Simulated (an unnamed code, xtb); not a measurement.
**Ligand exchange: SiH2(SH)2 + B(CH3)2(SH) → SiH(SH)3 + BH(CH3)2**

Species: SiH2(SH)2, singlet; B(CH3)2(SH), singlet; SiH(SH)3, singlet; BH(CH3)2, singlet. The partners trade H for SH: Si–H and B–SH bonds give way to Si–SH and B–H.

Shapes, held fixed at every level: PBE0-D4/def2-TZVP. Flexible molecules stand in one conformer, not always the lowest. Programs: unnamed code, xtb 6.7.1, xtb 6.7.1 later snapshot. The zero-point and thermal change to 298 K, harmonic and unscaled (PBE0-D4/def2-TZVP), is -0.9 kJ/mol.

```tsv
level	kind	ΔH(298 K) (kJ/mol)	less CCSD(T)/CBS estimate
GFN1-xTB	semi-empirical	+53.5	+20.7
HF/def2-SVP	Hartree–Fock	+43.0	+10.2
HF/def2-TZVPP	Hartree–Fock	+32.6	-0.2
PBE-D4/def2-TZVPP	GGA	+34.4	+1.6
r2SCAN-D4/def2-TZVPP	meta-GGA	+34.4	+1.6
MP2/def2-SVP	perturbation theory	+51.9	+19.1
CCSD(T)/def2-TZVPP	coupled cluster or CI	+37.9	+5.1
CCSD/def2-TZVPP	coupled cluster or CI	+37.1	+4.3
CCSD(T)/CBS estimate	coupled cluster or CI	+32.8	0.0
```

The highest level, CCSD(T)/CBS estimate, gives ΔH(298 K) = +32.8 kJ/mol; the levels span +32.6 to +53.5. The column of differences is taken from that level and isn't an error. No measured value is set beside it here. The CBS estimate extrapolates MP2 from def2-TZVPP and def2-QZVPP and adds CCSD(T) − MP2 in the triple-zeta set, cores frozen.

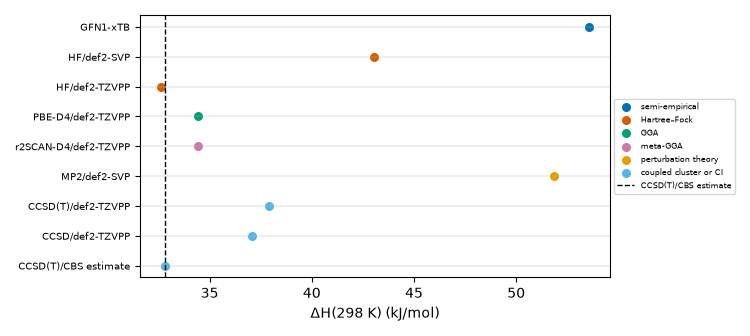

The values of the table, level by level.

Hardware: 1 to 2 threads of various AMD EPYC, Arm Neoverse and Intel Xeon processors (where recorded). The unnamed code was a development build.
